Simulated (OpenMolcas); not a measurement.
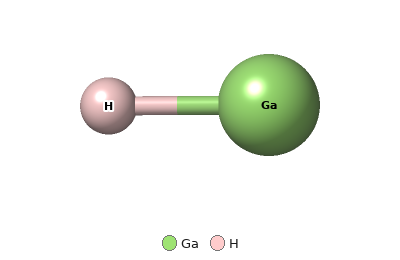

**Figure 1.** The molecule at the reference distance of 1.689 Å.

**Run report: GaH⁺, relativistic diatomic calculation**

- system: GaH⁺.
- method: SA-CASSCF(3,5)/XMS-CASPT2 + RASSI spin-orbit (X2C scalar, AMFI), ANO-RCC-VTZP (OpenMolcas)

### Input file
```
&GATEWAY
Coord
2
angstrom
Ga 0.0 0.0 0.0
H 0.0 0.0 1.6890
Basis=ANO-RCC-VTZP
Group=XY
RX2C
AMFI
ANGMom
0.0 0.0 0.0
RICD
&SEWARD
&GUESSORB
&RASSCF
FileOrb=$CurrDir/o21.orb
Symmetry=1
Spin=2
nActEl=3 0 0
Inactive=8 6
RAS2=3 2
CIRoot=2 2 1
Linear
Iterations=120 100
OrbListing=Nothing
PRWF=0.15
>>COPY $Project.RasOrb $CurrDir/o21.orb
>>COPY $Project.rasscf.h5 $CurrDir/r21.h5
&CASPT2
XMultistate=all
Imaginary=0.2
IPEA=0.25
MaxIter=40
>>COPY $Project.JobMix JOB001
&RASSCF
CIOnly
FileOrb=$CurrDir/ref.orb
Symmetry=2
Spin=2
nActEl=3 0 0
Inactive=8 6
RAS2=3 2
CIRoot=2 2 1
Linear
Iterations=120 100
OrbListing=Nothing
PRWF=0.15
>>COPY $Project.RasOrb $CurrDir/o22.orb
>>COPY $Project.rasscf.h5 $CurrDir/r22.h5
&CASPT2
XMultistate=all
Imaginary=0.2
IPEA=0.25
MaxIter=40
>>COPY $Project.JobMix JOB002
&RASSCF
FileOrb=$CurrDir/o42.orb
Symmetry=2
Spin=4
nActEl=3 0 0
Inactive=8 6
RAS2=3 2
CIRoot=2 2 1
Linear
Iterations=120 100
OrbListing=Nothing
PRWF=0.15
>>COPY $Project.RasOrb $CurrDir/o42.orb
>>COPY $Project.rasscf.h5 $CurrDir/r42.h5
&CASPT2
XMultistate=all
Imaginary=0.2
IPEA=0.25
MaxIter=40
>>COPY $Project.JobMix JOB003
&RASSI
Nr of JobIphs=3 2 2 2
1 2
1 2
1 2
SpinOrbit
EJob
Omega
MEES
MESO
Properties=4
'AngMom' 3 'Mltpl  1' 1 'Mltpl  1' 2 'Mltpl  1' 3
Thrs=1.0d-4
>>COPY $Project.rassi.h5 $CurrDir/so.h5
```

The first orbital files come from an earlier step.

Launched with:
```bash
pymolcas m.inp (one call a module block, same work directory)
```

### The program's output (extracts)
```
++    Wave function specifications:
      Number of closed shell electrons          28
      Number of electrons in active shells       3
      Number of inactive orbitals               14
      Number of active orbitals                  5
      Number of secondary orbitals              38
      Spin quantum number                      0.5
      State symmetry                             1
++    Orbital specifications:
      Symmetry species                           1   2
                                                 a   b
      Frozen orbitals                            0   0
      Inactive orbitals                          8   6
      Active orbitals                            3   2
      RAS2 orbitals                              3   2
      Secondary orbitals                        20  18
      Number of basis functions                 31  26
      printout of CI-coefficients larger than  0.15 for root  1
      energy=   -1942.516052
      conf/sym  111 22     Coeff  Weight
             5  02u 00  -0.97172 0.94423
             6  uud 00  -0.16402 0.02690
      printout of CI-coefficients larger than  0.15 for root  2
      energy=   -1942.338052
      conf/sym  111 22     Coeff  Weight
             2  u20 00   0.42001 0.17641
             8  0u2 00   0.87928 0.77313
      Natural orbitals and occupation numbers for root  1
      sym 1:   0.036809   1.929839   0.989931
      sym 2:   0.021711   0.021711
      Natural orbitals and occupation numbers for root  2
      sym 1:   0.212521   1.160441   1.575567
      sym 2:   0.025735   0.025735
      RASSCF energy for state  2                  -1942.33805240
::    RASSCF root number  1 Total energy:  -1942.51605199
::    RASSCF root number  2 Total energy:  -1942.33805240
      Von Neumann Entropy (Root   1) =  0.79966
++    Wave function specifications:
      Number of closed shell electrons           0
      Number of electrons in active shells       3
      Number of inactive orbitals                0
      Number of active orbitals                  5
      Number of secondary orbitals              38
      Spin quantum number                      0.5
      State symmetry                             1
      Number of CSFs                            20
      Number of CASSCF root(s) available         2
      CASPT2 state passed to geometry opt.       2
      A file JOBMIX will be created
      This is a MULTI-STATE CASSCF reference
      Number of CI roots used                    2
      These are:                                 1   2
      Off-diagonal elements of Heff are computed
  FINAL CASPT2 RESULT:
      Reference energy:       -1942.5160519869
      E2 (Non-variational):      -0.0159767342
      Shift correction:          -0.0001876689
      E2 (Variational):          -0.0161644031
      Total energy:           -1942.5322163901
      Reference weight:           0.99243
  FINAL CASPT2 RESULT:
      Reference energy:       -1942.3380524008
      E2 (Non-variational):      -0.0126099615
      Shift correction:          -0.0003228213
      E2 (Variational):          -0.0129327828
      Total energy:           -1942.3509851836
      Reference weight:           0.99179
       Total XMS-CASPT2 energies:
::    XMS-CASPT2 Root  1     Total energy:  -1942.53014375
::    XMS-CASPT2 Root  2     Total energy:  -1942.35305782
++    Wave function specifications:
      Number of closed shell electrons          28
      Number of electrons in active shells       3
      Number of inactive orbitals               14
      Number of active orbitals                  5
      Number of secondary orbitals              38
      Spin quantum number                      0.5
      State symmetry                             2
      printout of CI-coefficients larger than  0.15 for root  1
      energy=   -1942.338150
      conf/sym  111 22     Coeff  Weight
             6  020 0u   0.90980 0.82773
            10  0ud 0u  -0.17529 0.03073
            12  002 0u  -0.19737 0.03896
            18  0uu 0d  -0.25673 0.06591
      printout of CI-coefficients larger than  0.15 for root  2
      energy=   -1942.338150
      conf/sym  111 22     Coeff  Weight
             5  020 u0   0.90980 0.82773
             9  0ud u0  -0.17529 0.03073
            11  002 u0  -0.19737 0.03896
            17  0uu d0  -0.25673 0.06591
      Natural orbitals and occupation numbers for root  1
      sym 1:   0.001228   1.813125   0.183440
      sym 2:   0.002207   1.000000
      Natural orbitals and occupation numbers for root  2
      sym 1:   0.001228   1.813125   0.183440
      sym 2:   1.000000   0.002207
      RASSCF energy for state  2                  -1942.33814984
::    RASSCF root number  1 Total energy:  -1942.33814984
::    RASSCF root number  2 Total energy:  -1942.33814984
      Von Neumann Entropy (Root   1) =  0.96181
++    Wave function specifications:
      Number of closed shell electrons           0
      Number of electrons in active shells       3
      Number of inactive orbitals                0
      Number of active orbitals                  5
      Number of secondary orbitals              38
      Spin quantum number                      0.5
      State symmetry                             2
      Number of CSFs                            20
      Number of CASSCF root(s) available         2
      CASPT2 state passed to geometry opt.       2
      A file JOBMIX will be created
      This is a MULTI-STATE CASSCF reference
      Number of CI roots used                    2
      These are:                                 1   2
      Off-diagonal elements of Heff are computed
  FINAL CASPT2 RESULT:
      Reference energy:       -1942.3381501747
      E2 (Non-variational):      -0.0386014255
      Shift correction:          -0.0084564963
      E2 (Variational):          -0.0470579218
      Total energy:           -1942.3852080966
      Reference weight:           0.94087
  FINAL CASPT2 RESULT:
      Reference energy:       -1942.3381501747
      E2 (Non-variational):      -0.0386014148
      Shift correction:          -0.0084564760
      E2 (Variational):          -0.0470578908
      Total energy:           -1942.3852080655
      Reference weight:           0.94087
       Total XMS-CASPT2 energies:
::    XMS-CASPT2 Root  1     Total energy:  -1942.38520810
::    XMS-CASPT2 Root  2     Total energy:  -1942.38520807
++    Wave function specifications:
      Number of closed shell electrons          28
      Number of electrons in active shells       3
      Number of inactive orbitals               14
      Number of active orbitals                  5
      Number of secondary orbitals              38
      Spin quantum number                      1.5
      State symmetry                             2
      printout of CI-coefficients larger than  0.15 for root  1
      energy=   -1942.285419
      conf/sym  111 22     Coeff  Weight
             5  0uu u0  -0.27609 0.07623
             6  0uu 0u   0.96113 0.92377
      printout of CI-coefficients larger than  0.15 for root  2
      energy=   -1942.285419
      conf/sym  111 22     Coeff  Weight
             5  0uu u0   0.96113 0.92377
             6  0uu 0u   0.27609 0.07623
      Natural orbitals and occupation numbers for root  1
      sym 1:   0.000000   1.000000   1.000000
      sym 2:   0.000000   1.000000
      Natural orbitals and occupation numbers for root  2
      sym 1:   0.000000   1.000000   1.000000
      sym 2:   1.000000   0.000000
      RASSCF energy for state  2                  -1942.28541885
::    RASSCF root number  1 Total energy:  -1942.28541885
::    RASSCF root number  2 Total energy:  -1942.28541885
      Von Neumann Entropy (Root   1) =  1.50000
++    Wave function specifications:
      Number of closed shell electrons           0
      Number of electrons in active shells       3
      Number of inactive orbitals                0
      Number of active orbitals                  5
      Number of secondary orbitals              38
      Spin quantum number                      1.5
      State symmetry                             2
      Number of CSFs                             6
      Number of CASSCF root(s) available         2
      CASPT2 state passed to geometry opt.       2
      A file JOBMIX will be created
      This is a MULTI-STATE CASSCF reference
      Number of CI roots used                    2
      These are:                                 1   2
      Off-diagonal elements of Heff are computed
  FINAL CASPT2 RESULT:
      Reference energy:       -1942.2854188544
      E2 (Non-variational):      -0.0078000022
      Shift correction:          -0.0002938586
      E2 (Variational):          -0.0080938607
      Total energy:           -1942.2935127152
      Reference weight:           0.99325
  FINAL CASPT2 RESULT:
      Reference energy:       -1942.2854188544
      E2 (Non-variational):      -0.0078000011
      Shift correction:          -0.0002938584
      E2 (Variational):          -0.0080938596
      Total energy:           -1942.2935127140
      Reference weight:           0.99325
       Total XMS-CASPT2 energies:
::    XMS-CASPT2 Root  1     Total energy:  -1942.29351272
::    XMS-CASPT2 Root  2     Total energy:  -1942.29351271
  SPIN-FREE ENERGIES:
  (Shifted by EMIN (a.u.) =      -1942.5301437549)
 SF State       Relative EMIN(au)   Rel lowest level(eV)    D:o, cm**(-1)      Abs_M
     1             0.0000000000        0.0000000000              0.0000         0.0
     3             0.1449356583        3.9439001802          31809.7002         1.0
     4             0.1449356894        3.9439010244          31809.7070         1.0
     2             0.1770859362        4.8187538086          38865.8706         0.0
     5             0.2366310398        6.4390586207          51934.5102         1.0
     6             0.2366310410        6.4390586532          51934.5105         1.0
++ Dipole transition strengths (spin-free states):
     for osc. strength at least  1.00000000E-05
      From   To        Osc. strength     Einstein coefficients Ax, Ay, Az (sec-1)    Total A (sec-1)
         1    3       1.92803260E-02  1.14162577E+07  1.59669201E+06  0.00000000E+00  1.30129497E+07
         1    4       1.92803301E-02  1.59669303E+06  1.14162650E+07  0.00000000E+00  1.30129580E+07
         1    2       3.22611825E-02  0.00000000E+00  0.00000000E+00  3.25056839E+07  3.25056839E+07
         3    2       1.96207538E-04  5.71668213E+03  7.99542280E+02  0.00000000E+00  6.51622441E+03
         4    2       1.96207349E-04  7.99539965E+02  5.71666558E+03  0.00000000E+00  6.51620555E+03
 Electric-quadrupole - electric-quadrupole not included
 Electric-dipole - electric-octupole not included
 Electric-dipole - magnetic-quadrupole not included
   Eigenvalues of complex Hamiltonian:
  (Shifted by EMIN (a.u.) =      -1942.5301437549)
 SO State       Relative EMIN(au)   Rel lowest level(eV)    D:o, cm**(-1)      Omega
     1            -0.0000222182        0.0000000000              0.0000         0.5
     2            -0.0000222182        0.0000000000              0.0000         0.5
     3             0.1426134743        3.8813149199          31304.9160         0.5
     4             0.1426134743        3.8813149199          31304.9160         0.5
     5             0.1472305079        4.0069508049          32318.2378         1.5
     6             0.1472305079        4.0069508049          32318.2378         1.5
     7             0.1770947306        4.8195977055          38872.6771         0.5
     8             0.1770947306        4.8195977055          38872.6771         0.5
     9             0.2350137474        6.3956544408          51584.4319         0.5
    10             0.2350137474        6.3956544408          51584.4319         0.5
    11             0.2360950586        6.4250784192          51821.7523         0.5
    12             0.2360950586        6.4250784192          51821.7523         0.5
    13             0.2371817386        6.4546484864          52060.2510         1.5
    14             0.2371817386        6.4546484864          52060.2510         1.5
    15             0.2382744063        6.4843814894          52300.0638         2.5
    16             0.2382744063        6.4843814894          52300.0638         2.5
 Weights of the five most important spin-orbit-free states for each spin-orbit state.
 SO State  Total energy (au)           Spin-free states, spin, and weights
    1        -0.000022       1 0.5  0.9999    3 0.5  0.0001    4 0.5  0.0001    5 1.5  0.0000    6 1.5  0.0000
    2        -0.000022       1 0.5  0.9999    3 0.5  0.0001    4 0.5  0.0001    5 1.5  0.0000    6 1.5  0.0000
    3         0.142613       3 0.5  0.4993    4 0.5  0.4993    2 0.5  0.0012    1 0.5  0.0001    6 1.5  0.0000
    4         0.142613       3 0.5  0.4993    4 0.5  0.4993    2 0.5  0.0012    1 0.5  0.0001    6 1.5  0.0000
    5         0.147231       4 0.5  0.5000    3 0.5  0.5000    5 1.5  0.0000    6 1.5  0.0000    2 0.5  0.0000
    6         0.147231       4 0.5  0.5000    3 0.5  0.5000    5 1.5  0.0000    6 1.5  0.0000    2 0.5  0.0000
    7         0.177095       2 0.5  0.9983    4 0.5  0.0006    3 0.5  0.0006    5 1.5  0.0003    6 1.5  0.0003
    8         0.177095       2 0.5  0.9983    4 0.5  0.0006    3 0.5  0.0006    5 1.5  0.0003    6 1.5  0.0003
    9         0.235014       5 1.5  0.4998    6 1.5  0.4998    2 0.5  0.0004    1 0.5  0.0000    4 0.5  0.0000
   10         0.235014       5 1.5  0.4998    6 1.5  0.4998    2 0.5  0.0004    1 0.5  0.0000    4 0.5  0.0000
   11         0.236095       5 1.5  0.4999    6 1.5  0.4999    2 0.5  0.0001    4 0.5  0.0000    3 0.5  0.0000
   12         0.236095       5 1.5  0.4999    6 1.5  0.4999    2 0.5  0.0001    4 0.5  0.0000    3 0.5  0.0000
   13         0.237182       6 1.5  0.5000    5 1.5  0.5000    3 0.5  0.0000    4 0.5  0.0000    2 0.5  0.0000
   14         0.237182       6 1.5  0.5000    5 1.5  0.5000    3 0.5  0.0000    4 0.5  0.0000    2 0.5  0.0000
   15         0.238274       6 1.5  0.5000    5 1.5  0.5000    2 0.5  0.0000    1 0.5  0.0000    4 0.5  0.0000
   16         0.238274       6 1.5  0.5000    5 1.5  0.5000    2 0.5  0.0000    1 0.5  0.0000    4 0.5  0.0000
++ Dipole transition strengths (SO states):
        for osc. strength at least   1.00000000E-05
      From   To        Osc. strength     Einstein coefficients Ax, Ay, Az (sec-1)    Total A (sec-1)
         1    3       1.89486586E-02  6.19324113E+06  6.19317832E+06  0.00000000E+00  1.23864195E+07
         1    4       3.06460617E-05  0.00000000E+00  0.00000000E+00  2.00328152E+04  2.00328152E+04
         1    5       1.95859124E-02  6.82258857E+06  6.82265766E+06  0.00000000E+00  1.36452462E+07
         1    7       3.21955949E-02  0.00000000E+00  0.00000000E+00  3.24509624E+07  3.24509624E+07
         1    8       3.20794202E-05  1.61669215E+04  1.61669448E+04  0.00000000E+00  3.23338662E+04
         1    9       2.35697545E-05  0.00000000E+00  0.00000000E+00  4.18345006E+04  4.18345006E+04
         2    3       3.06460617E-05  0.00000000E+00  0.00000000E+00  2.00328152E+04  2.00328152E+04
         2    4       1.89486586E-02  6.19324113E+06  6.19317832E+06  0.00000000E+00  1.23864195E+07
         2    6       1.95859124E-02  6.82258857E+06  6.82265766E+06  0.00000000E+00  1.36452462E+07
         2    7       3.20794202E-05  1.61669215E+04  1.61669448E+04  0.00000000E+00  3.23338662E+04
         2    8       3.21955949E-02  0.00000000E+00  0.00000000E+00  3.24509624E+07  3.24509624E+07
         2   10       2.35697545E-05  0.00000000E+00  0.00000000E+00  4.18345006E+04  4.18345006E+04
         3    7       2.09914737E-04  4.00951814E+03  4.00947745E+03  0.00000000E+00  8.01899559E+03
         4    8       2.09914737E-04  4.00951814E+03  4.00947745E+03  0.00000000E+00  8.01899559E+03
         5    7       1.82296608E-04  2.61191903E+03  2.61194547E+03  0.00000000E+00  5.22386450E+03
         6    8       1.82296608E-04  2.61191903E+03  2.61194547E+03  0.00000000E+00  5.22386450E+03
 Electric-quadrupole - electric-quadrupole not included
 Electric-dipole - electric-octupole not included
 Electric-dipole - magnetic-quadrupole not included
```

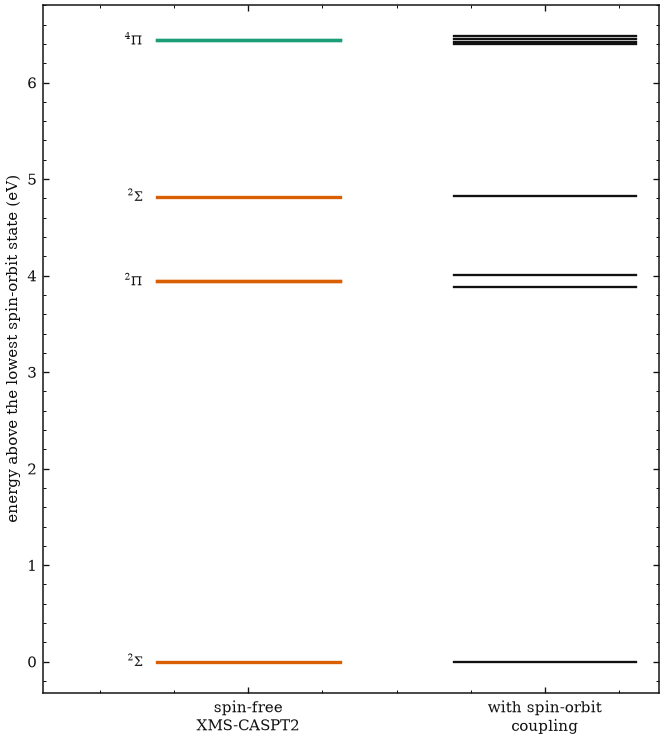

**Figure 2.** States up to 7 eV at 1.689 Å, without spin-orbit coupling (left, a colour for each spin multiplicity) and with it (right, where close levels merge). The spin-free states run ²Σ (0.00 eV), ²Π (3.94 eV), ²Σ (4.82 eV), ⁴Π (6.44 eV) from the lowest. The lowest spin-orbit levels have |Ω| = 1/2 (0 cm⁻¹), 1/2 (31,305 cm⁻¹), 3/2 (32,318 cm⁻¹), 1/2 (38,873 cm⁻¹), 1/2 (51,584 cm⁻¹).

### Summary

- outcome: converged
- lowest spin-free state: ²Σ
- lowest spin-orbit level: Ω = 1/2, −1942.53017 hartree
- next level: Ω = 1/2, 31,305 cm⁻¹
- hardware: 1 thread of Intel Xeon (Sapphire Rapids), 192 GiB of memory available, shared host
- wall time: 15 s
- peak memory: 0.27 GiB
